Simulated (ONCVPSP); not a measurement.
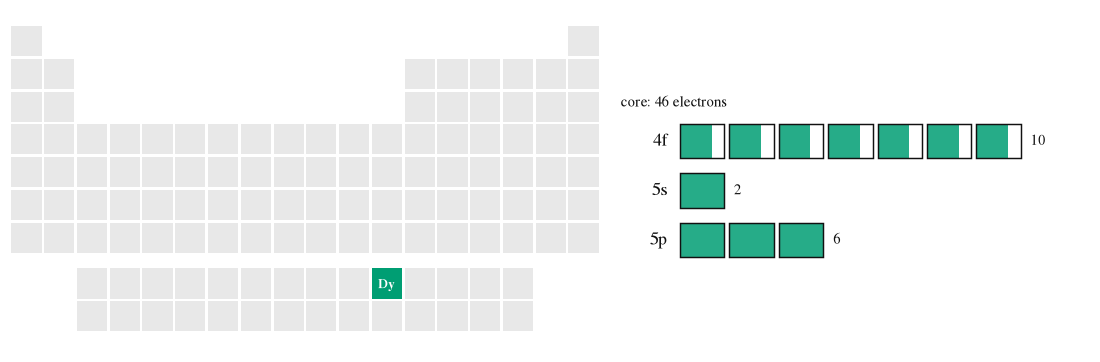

**Figure 1.** Left, the place of dysprosium in the periodic table; right, the valence shells of the reference configuration: a box for each of the 2l + 1 orbitals, shaded by the share of the shell that is filled, with the electron count at the right.

Run report: Dy, pseudopotential generation

- system: dysprosium (Dy, Z = 66), core [Kr] 4d10, reference valence 4f10 5s2 5p6 (an ion of charge +2), valence charge 20.
- method: ONCV potential, PBE, scalar-relativistic, made with ONCVPSP 4.0.1

**The input**
```
# ATOM AND REFERENCE CONFIGURATION
# atsym  z   nc   nv     iexc    psfile
  Dy 66.00    9    3        4      upf
#
#   n    l    f
    1    0    2.00
    2    0    2.00
    2    1    6.00
    3    0    2.00
    3    1    6.00
    3    2   10.00
    4    0    2.00
    4    1    6.00
    4    2   10.00
    4    3   10.00
    5    0    2.00
    5    1    6.00
#
# PSEUDOPOTENTIAL AND OPTIMIZATION
# lmax
    3
#
#   l,   rc,      ep,       ncon, nbas, qcut
    0    1.40    0.00    4    8    4.60
    1    1.60    0.00    3    7    5.70
    2    1.60    0.25    4    8    5.90
    3    0.95    0.00    4    8   18.10
#
# LOCAL POTENTIAL
# lloc, lpopt,  rc(5),   dvloc0
    4    5    0.85    0.00
#
# VANDERBILT-KLEINMAN-BYLANDER PROJECTORs
# l, nproj, debl
    0    1    0.70
    1    1    1.30
    2    2    2.20
    3    2    3.80
#
# MODEL CORE CHARGE
# icmod, fcfact, rcfact
    0    0.00    0.00
#
# LOG DERIVATIVE ANALYSIS
# epsh1, epsh2, depsh
   -4.00    5.00    0.02
#
# OUTPUT GRID
# rlmax, drl
    6.00    0.01
#
# TEST CONFIGURATIONS
# ncnf
    4
# nvcnf
#   n    l    f
    4
    4    3   10.00
    5    0    2.00
    5    1    6.00
    6    0    2.00
#
    4
    4    3   10.00
    5    0    2.00
    5    1    6.00
    6    0    1.00
#
    3
    4    3    9.00
    5    0    2.00
    5    1    6.00
#
    5
    4    3    9.00
    5    0    2.00
    5    1    6.00
    5    2    1.00
    6    0    2.00
#
```

Hardware: 1 CPU thread, shared host.

Command:
```bash
oncvpsp.x < Dy.dat > Dy.out
```

**Log (extracts)**
```
ONCVPSP  (Optimized Norm-Conservinng Vanderbilt PSeudopotential)
scalar-relativistic version 4.0.1

#   n    l    f        energy (Ha)
    1    0    2.00    -1.9725904E+03
    2    0    2.00    -3.2890729E+02
    2    1    6.00    -2.9186868E+02
    3    0    2.00    -7.3607294E+01
    3    1    6.00    -6.2239057E+01
    3    2   10.00    -4.7631340E+01
    4    0    2.00    -1.4969106E+01
    4    1    6.00    -1.1227983E+01
    4    2   10.00    -6.1357269E+00
    4    3   10.00    -6.2752535E-01
    5    0    2.00    -2.3164729E+00
    5    1    6.00    -1.4475480E+00

Reference configufation results
  iterations    34
  all-electron total energy (Ha)   -1.21565971D+04

Begin loop to  construct optimized pseudo wave functions
and semi-local pseudopoentials for all angular momenta

Calculating optimized projector #   1

 for l=   0

    Fraction of norm inside rc  0.635475
    Optimizing pswf for qcut=   4.59 a_B^-1,  ecut=  10.52 Ha
    Residual kinetic energy error=  2.68D-02 Ha

    Energy error per electron        Cutoff
         Ha          eV             Ha
         0.01000     0.27211       21.91
         0.00100     0.02721       79.90
         0.00010     0.00272       94.26
         0.00001     0.00027      129.11

Calculating optimized projector #   1

 for l=   1

    Fraction of norm inside rc  0.600771
    Optimizing pswf for qcut=   5.69 a_B^-1,  ecut=  16.20 Ha
    Residual kinetic energy error=  5.04D-04 Ha

    Energy error per electron        Cutoff
         Ha          eV             Ha
         0.01000     0.27211        6.09
         0.00100     0.02721       14.63
         0.00010     0.00272       56.59
         0.00001     0.00027       96.95

WARNING wellstate: moderately localized bound state found for n= 5 l=  2
WARNING scattering state with energy  0.05000000
WARNING will be used for the first projector

   Wellstate for l =  2  n =  6
     eigenvalue =   0.0500
     asymptotic potential =   0.5500
     half-point radius =  5.3325

   Wellstate for l =  2  n =  7
     eigenvalue =   2.2500
     asymptotic potential =   2.7500
     half-point radius =  3.3216

Calculating optimized projector #   1

 for l=   2

    Fraction of norm inside rc  0.096773
    Optimizing pswf for qcut=   5.90 a_B^-1,  ecut=  17.41 Ha
    Residual kinetic energy error=  1.84D-05 Ha

    Energy error per electron        Cutoff
         Ha          eV             Ha
         0.01000     0.27211        6.18
         0.00100     0.02721        8.55
         0.00010     0.00272       10.99
         0.00001     0.00027       20.74

Calculating optimized projector #   2

 for l=   2

    Fraction of norm inside rc  0.083930
    Optimizing pswf for qcut=   5.90 a_B^-1,  ecut=  17.41 Ha
    Residual kinetic energy error=  3.69D-04 Ha

    Energy error per electron        Cutoff
         Ha          eV             Ha
         0.01000     0.27211        8.29
         0.00100     0.02721       10.86
         0.00010     0.00272       93.90
         0.00001     0.00027      120.65

   Wellstate for l =  3  n =  6
     eigenvalue =   3.1725
     asymptotic potential =   3.6725
     half-point radius =  2.4365

Calculating optimized projector #   1

 for l=   3

    Fraction of norm inside rc  0.678955
    Optimizing pswf for qcut=  18.10 a_B^-1,  ecut= 163.84 Ha
    Residual kinetic energy error=  1.11D-05 Ha

    Energy error per electron        Cutoff
         Ha          eV             Ha
         0.01000     0.27211      121.33
         0.00100     0.02721      138.13
         0.00010     0.00272      151.22
         0.00001     0.00027      168.11

Calculating optimized projector #   2

 for l=   3

    Fraction of norm inside rc  0.038444
    Optimizing pswf for qcut=  18.10 a_B^-1,  ecut= 163.84 Ha
    Residual kinetic energy error=  9.89D-06 Ha

    Energy error per electron        Cutoff
         Ha          eV             Ha
         0.01000     0.27211      111.20
         0.00100     0.02721      133.40
         0.00010     0.00272      149.56
         0.00001     0.00027      164.53

Construct Vanderbilt / Kleinmman-Bylander projectors

B matrix Hermiticity error, ll=   2
   1   2    1.0697E-04

  Orthonormal projector coefficients  9.4733E+00  1.2384E+00

B matrix Hermiticity error, ll=   3
   1   2   -7.2215E-04

  Orthonormal projector coefficients -2.5576E+01 -7.3372E+00

Pseudoatom total energy -145.175667

Diagnostic tests using Vanderbilt-Kleinman-Bylander pseudopotentials
  1 or more projectors used as specified by nproj input data

   l    rcore       rmatch      e in        delta e   norm test  slope test

   0   1.4064716   1.4491751  -2.3164729  -0.0000194   0.9999958   1.0000194

   1   1.6043036   1.6530137  -1.4475480   0.0000691   1.0000072   1.0001607

   2   1.6043036   1.6530137   0.0500000   0.0000185   1.0001735   1.0001735
   2   1.6043036   1.6530137   2.2500000   0.0000071   1.0004039   1.0004039

   3   0.9533716   0.9823181  -0.6275253   0.0000551   1.0003139   1.0002292
   3   0.9533716   0.9823181   3.1724747   0.0000834   1.0007395   1.0007395

 Testing for bound ghosts
   n   l    E NL Schr. Eq   E Basis Diag.   E Cutoff

       0                      -14.344148     95.01  WARNING - GHOST(-)
   1   0       -2.316492       -2.316208     95.01

       1                       -4.247956     59.87  WARNING - GHOST(-)
   2   1       -1.447479       -1.447049     59.87

   3   2       -0.498321       -0.470829    133.52

   4   3       -0.627470       -0.612340    427.38

 Testing for highly-localized positive-energy ghosts
       l    <radius>/rc     E Basis Diag.   E Cutoff

Test configuration 0

   n   l     f        eae           eps        diff
   1   0  2.0000-1972.59041563
   2   0  2.0000 -328.90729080
   2   1  6.0000 -291.86867576
   3   0  2.0000  -73.60729385
   3   1  6.0000  -62.23905694
   3   2 10.0000  -47.63133970
   4   0  2.0000  -14.96910603
   4   1  6.0000  -11.22798261
   4   2 10.0000   -6.13572687
   4   3 10.0000   -0.62752535   -0.62747024    5.51D-05
   5   0  2.0000   -2.31647295   -2.31649236   -1.94D-05
   5   1  6.0000   -1.44754799   -1.44747892    6.91D-05

    Total energies and differences
      AE_ref= -1.21565971D+04  AE_tst= -1.21565971D+04  dif=  0.00D+00
      PS_ref= -1.45175667D+02  PS_tst= -1.45175667D+02  dif= -6.82D-13
      PSP excitation error=  6.82D-13

Test configuration 1

sratom123: lschfb convergence ERROR n,l,iter=   4   3   4
```

**What the run reported**

- outcome: ended with an error
- wall time: 2.7 s

**Diagnosis**

The generator stopped with the message “sratom123: lschfb convergence ERROR n,l,iter= 4 3 4”. In words: the all-electron bound-state solver failed for one shell. It was at work on the f channel when it stopped.
